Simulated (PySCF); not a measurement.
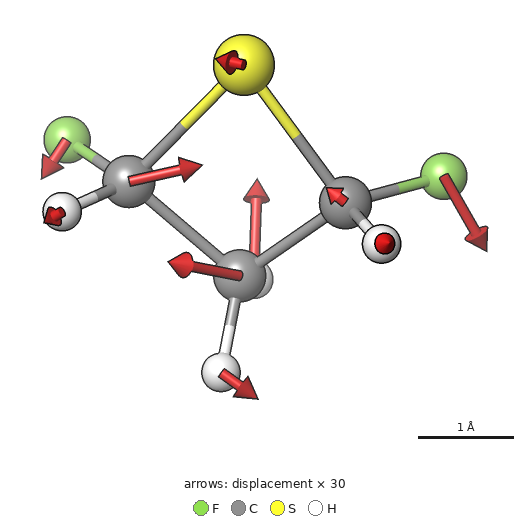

A relaxation of C$_{3}$H$_{4}$F$_{2}$S. The starting structure is drawn; red arrows show the displacements, magnified 30 times. The two geometries are superimposed by the best rigid fit.

A ball-and-stick model, seen at a tilt.

The start comes from GFN2-xTB. Its atoms were then displaced at random by about 0.01 Å.

Theory: PySCF, PBE0-D3(BJ)/def2-SVP geometry optimisation, gas phase. 

What did the optimiser do to the structure, and how much energy did it gain?

Answer. The energy falls by 0.094 eV in 4 geometry steps. The largest move after the best rigid fit is that of an H atom, 0.038 Å. By element the largest moves are H 0.038 Å, C 0.034 Å, F 0.032 Å, S 0.012 Å. Some distances before and after: C–C 1.567 → 1.526 Å, C–H 1.062 → 1.099 Å, C–S 1.860 → 1.831 Å, C–H 1.081 → 1.101 Å. Among the angles between lasting bonds that change: C–C–H 112.4° → 116.2°, C–C–H 111.5° → 108.7°, F–C–H 110.5° → 107.7°. Cost: 39 s on 1 thread of AMD EPYC (shared host).
